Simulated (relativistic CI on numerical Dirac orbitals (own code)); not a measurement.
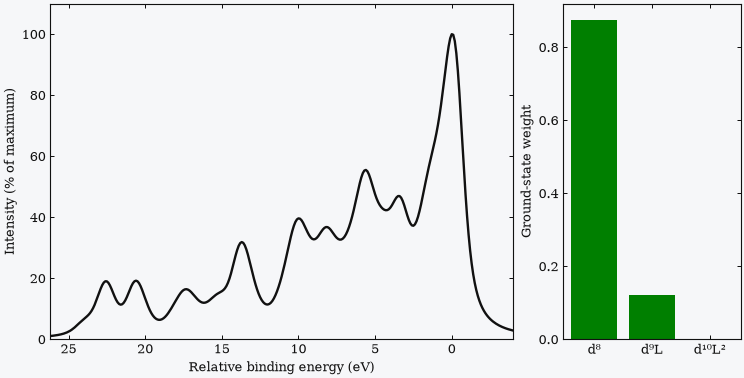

3p photoemission of nominal Ni²⁺ (d⁸) with Δ = 3.5, U_dd = 7.1, U_pd = 8.6, 10Dq = 1.45 (ligand 0.4), V(eg) = 1.6, V(t2g) = −0.84 eV, final-state hopping scaled by 0.9. Charge-transfer multiplet model of a cubic metal–ligand cluster, up to 2 ligand holes (L), atomic integrals computed for Dirac–Coulomb–Breit ions and scaled by 0.9, 300 K, Voigt broadening (Lorentzian 0.9 eV, Gaussian 0.8 eV). Energies are counted from the highest peak in the lower part of the range.

Q: What does the figure show?

A: The main maxima lie at 0.0 eV (100), 3.5 eV (47), 5.6 eV (56), 8.2 eV (37), 10.0 eV (40), 13.7 eV (32), 17.3 eV (16), 20.6 eV (19) and 22.6 eV (19), heights in % of the largest. The ground state is 88 % d⁸ and 12 % d⁹L, with 8.13 d electrons and S = 1.00.
